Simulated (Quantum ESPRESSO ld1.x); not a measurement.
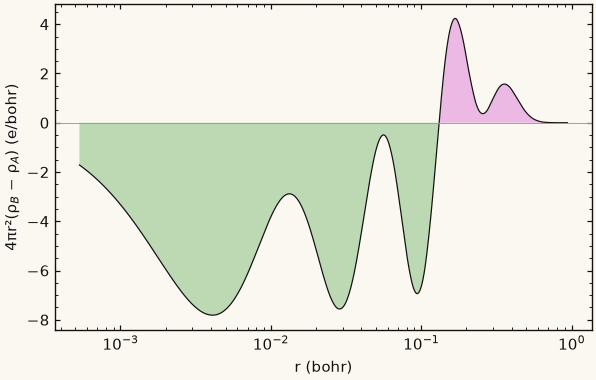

Two nuclei with the same 33 electrons, [Ar] 3d10 4s2 4p3 (open shells shared over both j by 2j + 1), were computed: Cm⁶³⁺; Pu⁶¹⁺. The calculation used Quantum ESPRESSO ld1.x 7.5 at this level: Dirac Kohn-Sham, PBE, spin-unpolarised, spherical densities, point nucleus.

The plot shows the radial density of run B less that of run A; on the logarithmic r axis, areas aren't charges.

Question: Which run is A and which is B? Where does the charge move?

Answer: A is Cm⁶³⁺; B is Pu⁶¹⁺. B holds 0.56 electrons more than A where the difference is positive (most at r = 0.17 bohr) and 0.56 electrons fewer where it is negative (most at r = 0.0041 bohr), with no net change. The larger nuclear charge draws every shell in.

Run times: of two timed runs behind this, the shorter took 0.69 s of wall time and the longer 0.73 s, on one thread of Intel Xeon at 2.6 GHz. The hosts were shared with other jobs, which can slow a run.
